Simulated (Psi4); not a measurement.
# UPBE0/cc-pVDZ run of C3H6 (SMILES C[C]C)

What is the vertical ionisation energy of C3H6 at UPBE0/cc-pVDZ? 

The results are computed with Psi4 1.11.

2 further runs of the same task are left out: 2 set aside as unsound or not needed.

### 1 The structure to begin with

C3H6: 9 atoms, total charge 0, spin state triplet. As SMILES, `C[C]C`. The shape is that of a GFN2-xTB optimisation.

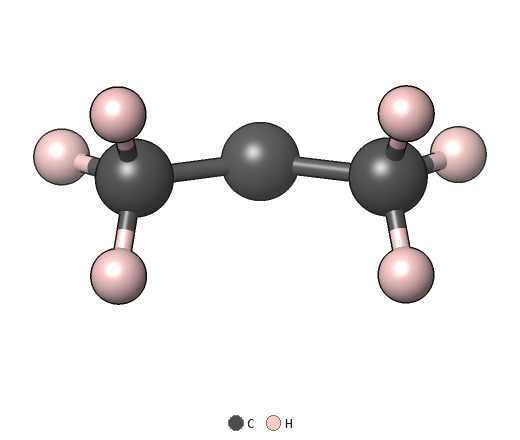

The structure, seen from a chosen angle (carbon dark grey, hydrogen pink).

### 2 Energy and gradient at UPBE0/cc-pVDZ

c3h6.json

```json
{
 "schema_name": "qcschema_input",
 "schema_version": 1,
 "molecule": {
  "schema_name": "qcschema_molecule",
  "schema_version": 2,
  "symbols": ["C", "C", "C", "H", "H", "H", "H", "H", "H"],
  "geometry": [-1.27061405, 1.43694775, -1.64196413, -0.38240498, -0.92451071, -0.56362971, 1.2219725, -1.55545247, 1.56994667, -2.48294895, 1.07759743, -3.27115372, 0.30239397, 2.63339005, -2.28981894, -2.37874945, 2.54423277, -0.27399139, 0.438133, -0.85111375, 3.36280543, 1.41994021, -3.60132666, 1.74308338, 3.13225885, -0.75974549, 1.36470352],
  "molecular_charge": 0,
  "molecular_multiplicity": 3,
  "fix_symmetry": "c1",
  "fix_com": true,
  "fix_orientation": true
 },
 "driver": "gradient",
 "model": {
  "method": "pbe0",
  "basis": "cc-pVDZ"
 },
 "keywords": {
  "reference": "uks",
  "puream": true,
  "e_convergence": 1e-09,
  "d_convergence": 1e-08,
  "scf_type": "pk",
  "dft_radial_points": 99,
  "dft_spherical_points": 590,
  "maxiter": 200
 }
}
```

Started as:

```
$ psi4 --qcschema c3h6.json -n 1 --memory 1600MB
```

stdout:

```text
[...]
  Running in c1 symmetry.
[...]
  Nuclear repulsion =   68.815289127404725
[...]
  Multiplicity = 3
[...]
  Nalpha       = 13
  Nbeta        = 11
[...]
    Number of basis functions: 72
[...]
   @UKS iter   1:  -117.39969957866074   -3.17890e-01   9.33578e-03 ADIIS/DIIS
[...]
   @UKS iter  11:  -117.65705126184834   -1.74225e-11   8.30414e-09 DIIS
[...]
   @S^2 Observed:                2.007856649E+00
[...]
    Orbital Energies [Eh]
    ---------------------
    Alpha Occupied:
       1A    -10.243717     2A    -10.232260     3A    -10.232238
       4A     -0.813540     5A     -0.727060     6A     -0.559005
       7A     -0.452700     8A     -0.450828     9A     -0.431829
      10A     -0.407027    11A     -0.385686    12A     -0.233885
      13A     -0.190925
    Alpha Virtual:
      14A      0.077809    15A      0.114292    16A      0.136140
      17A      0.144544    18A      0.158122    19A      0.159056
      20A      0.215581    21A      0.311741    22A      0.398765
      23A      0.462513    24A      0.469811    25A      0.491925
[...]
  @UKS Final Energy:  -117.65705126184834
   => Energetics <=
    Nuclear Repulsion Energy =             68.8152891274047249
    One-Electron Energy =                -292.8968777404389812
    Two-Electron Energy =                 120.3482051212872364
    DFT Exchange-Correlation Energy =     -13.9236677701013125
    Empirical Dispersion Energy =           0.0000000000000000
    VV10 Nonlocal Energy =                  0.0000000000000000
    Total Energy =                       -117.6570512618483377
[...]
 Multipole Moments:
 ------------------------------------------------------------------------------------
     Multipole            Electronic (a.u.)      Nuclear  (a.u.)        Total (a.u.)
 ------------------------------------------------------------------------------------
 L = 1.  Multiply by 2.5417464519 to convert [e a0] to [Debye]
 Dipole X            :          2.2438900           -2.1552516            0.0886385
 Dipole Y            :          5.4295357           -5.2150582            0.2144774
 Dipole Z            :          3.3092631           -3.1782547            0.1310084
 Magnitude           :                                                    0.2664968
[...]
  -Total Gradient:
     Atom            X                  Y                   Z
    ------   -----------------  -----------------  -----------------
       1       -0.000250686887    -0.000095367035    -0.000263115526
       2        0.002666269500     0.005811336395     0.003828129270
       3       -0.000017023140    -0.000142691477    -0.000030454856
       4        0.004599776661    -0.000424786082     0.006088124521
       5       -0.003822627238    -0.004310624742     0.001982514168
       6        0.003167683846    -0.004065540258    -0.003245596659
       7        0.001290773279    -0.001761470511    -0.005740779214
       8       -0.001813910668     0.007005315060    -0.002124625626
       9       -0.005820281286    -0.002016227650    -0.000494227513
[...]
```

Run time: 41 s. Hardware: 1 thread of Intel Xeon Platinum 8259CL at 2.50GHz (Skylake/Cascade Lake), shared host; peak memory 0.8 GiB.

### 3 The doublet cation at the same level

c3h6.xyz

```xyz
9
C3H6
C     -0.672380     0.760400    -0.868890
C     -0.202360    -0.489230    -0.298260
C      0.646640    -0.823110     0.830780
H     -1.313920     0.570240    -1.731020
H      0.160020     1.393530    -1.211720
H     -1.258780     1.346350    -0.144990
H      0.231850    -0.450390     1.779520
H      0.751400    -1.905740     0.922400
H      1.657520    -0.402040     0.722170
```

run.py

```python
import psi4

psi4.set_memory('1600 MB')
psi4.set_num_threads(1)
psi4.core.set_output_file('output.dat', False)

with open('c3h6.xyz') as f:
    atoms = ''.join(f.readlines()[2:])
mol = psi4.geometry('1 2\n' + atoms + 'symmetry c1')

psi4.set_options({
    'reference': 'uks',
    'puream': True,
    'e_convergence': 1e-09,
    'd_convergence': 1e-08,
    'scf_type': 'pk',
    'dft_radial_points': 99,
    'dft_spherical_points': 590,
    'maxiter': 200,
})

result, w = psi4.gradient('pbe0/cc-pVDZ', molecule=mol, return_wfn=True)
psi4.oeprop(w, 'MULLIKEN_CHARGES', 'LOWDIN_CHARGES', 'MAYER_INDICES', title='PBE0')
print('gradient / Eh bohr^-1')
print(result.np.round(6))
print(f'energy = {w.energy():.10f} Eh')
```

Started as:

```
$ python run.py
```

output.dat, shortened:

```text
[...]
  Running in c1 symmetry.
[...]
  Nuclear repulsion =   68.815289092169479
[...]
  Multiplicity = 2
[...]
  Nalpha       = 12
  Nbeta        = 11
[...]
    Number of basis functions: 72
[...]
   @UKS iter   1:  -117.21028812739090   -1.28479e-01   8.09722e-03 ADIIS/DIIS
[...]
   @UKS iter  12:  -117.37480880172666   -6.48015e-12   9.21080e-09 DIIS
[...]
   @S^2 Observed:                7.533593994E-01
[...]
  @UKS Final Energy:  -117.37480880172666
   => Energetics <=
    Nuclear Repulsion Energy =             68.8152890921694791
    One-Electron Energy =                -286.4297934968363393
    Two-Electron Energy =                 113.8820411456453456
    DFT Exchange-Correlation Energy =     -13.6423455427051454
    Empirical Dispersion Energy =           0.0000000000000000
    VV10 Nonlocal Energy =                  0.0000000000000000
    Total Energy =                       -117.3748088017266582
[...]
 Multipole Moments:
[...]
  -Total Gradient:
     Atom            X                  Y                   Z
    ------   -----------------  -----------------  -----------------
       1        0.004395516013     0.028610622851     0.006686651358
       2       -0.014058134297    -0.033961282797    -0.020297945199
       3        0.014642578107     0.016365633646     0.020212015535
       4        0.004894833150     0.000674221796     0.006695534927
       5       -0.009006966041    -0.001706353544    -0.003375153152
       6       -0.000771788666    -0.001516059865    -0.009602335636
       7        0.004816921843    -0.008073982744    -0.002571518976
       8       -0.001364704121     0.007965804381    -0.001404988027
       9       -0.003548290863    -0.008358681914     0.003657696155
[...]
  Mulliken Charges: (a.u.)
   Center  Symbol    Alpha    Beta     Spin     Total
       1     C     3.02696  3.04163 -0.01468 -0.06859
       2     C     3.39363  2.50458  0.88905  0.10179
       3     C     3.02682  3.04157 -0.01474 -0.06839
       4     H     0.43709  0.40346  0.03363  0.15945
       5     H     0.41918  0.40145  0.01774  0.17937
       6     H     0.42006  0.40126  0.01880  0.17869
       7     H     0.41977  0.40131  0.01846  0.17891
       8     H     0.43708  0.40337  0.03371  0.15956
       9     H     0.41941  0.40138  0.01803  0.17921
   Total alpha = 12.00000, Total beta = 11.00000, Total charge =  1.00000
[...]
```

On the terminal:

```text
gradient / Eh bohr^-1
[[ 0.004396  0.028611  0.006687]
 [-0.014058 -0.033961 -0.020298]
 [ 0.014643  0.016366  0.020212]
 [ 0.004895  0.000674  0.006696]
 [-0.009007 -0.001706 -0.003375]
 [-0.000772 -0.001516 -0.009602]
 [ 0.004817 -0.008074 -0.002572]
 [-0.001365  0.007966 -0.001405]
 [-0.003548 -0.008359  0.003658]]
energy = -117.3748088017 Eh
```

Wall time 44 s (1 thread of Intel Xeon Platinum 8259CL at 2.50GHz (Skylake/Cascade Lake), shared host); peak memory 0.79 GiB.

### 4 Outcome

Level: UPBE0/cc-pVDZ.

| quantity | value |
| --- | --- |
| triplet C3H6: total energy | -117.65705 Eh |
| triplet C3H6: dipole moment | 0.68 D |
| triplet C3H6: HOMO energy (highest over α and β) | -5.20 eV |
| triplet C3H6: LUMO energy (lowest over α and β) | -0.76 eV |
| triplet C3H6: ⟨S²⟩ | 2.008 |
| triplet C3H6: largest force on an atom | 0.393 eV/Å |
| doublet cation: total energy | -117.37481 Eh |
| doublet cation: HOMO energy (highest over α and β) | -14.11 eV |
| doublet cation: LUMO energy (lowest over α and β) | -10.04 eV |
| doublet cation: ⟨S²⟩ | 0.753 |
| doublet cation: largest force on an atom | 2.159 eV/Å |
| vertical ionisation energy (to the doublet cation) | 7.680 eV |

What this shows: The vertical ionisation energy comes to 7.68 eV (177 kcal/mol). The largest force (triplet C3H6) is 0.39 eV/Å: the shape isn't a stationary point for this species at this level. Mulliken charges (doublet cation) run from -0.07 on C1 to +0.18 on H5; they depend strongly on the basis.
